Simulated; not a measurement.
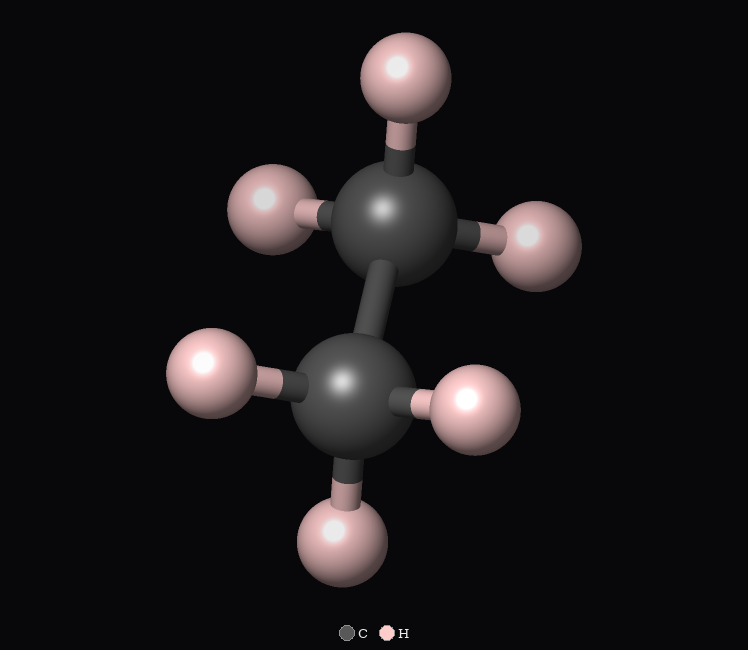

The picture shows a molecular structure as a ball-and-stick model.

The computed structure is the end point of a PBE0-D4/def2-TZVP optimisation.

Give the formula.

C2H6, 8 atoms: 2 carbon and 6 hydrogen.

How many bonds of each kind are drawn?

6 C–H, 1 C–C. Sticks follow a distance rule.

How many atoms are distinct by symmetry?

2: 2 C, 6 H.

Give the symmetry (Schoenflies symbol).

D3d.

Cost: a run of the PBE0-D4/def2-TZVP relaxation behind this (8 atoms in its input) took 2.2 s of wall time on 4 threads of Arm Neoverse V1. The host was shared, so the time is rough. The program was a development build.
